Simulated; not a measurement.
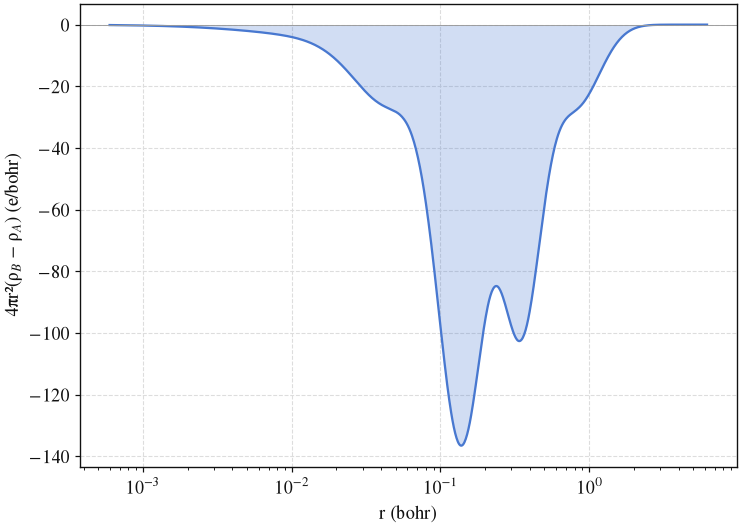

Two charge states of polonium were computed: Po⁶⁺ in [Xe] 4f14 5d10; Po⁷³⁺ in [Ne] 3s1. All numbers are computed, not measured: Dirac Kohn-Sham, exchange-only PBE, spin-unpolarised, spherical densities, finite nucleus (the in-house radial solver).

The plot shows the radial density of run B less that of run A; on the logarithmic r axis, areas aren't charges.

Question: Which run is A and which is B? Where does the charge move?

Answer: A is Po⁶⁺ in [Xe] 4f14 5d10; B is Po⁷³⁺ in [Ne] 3s1. B holds hardly more charge than A anywhere and 67 electrons fewer where it is negative (most at r = 0.14 bohr), a net change of −67. The energy of B less that of A is 194.4 keV.

Of two timed runs behind this, the shorter needed 0.03 s of wall time and the longer 0.14 s, on one thread (processor not recorded).
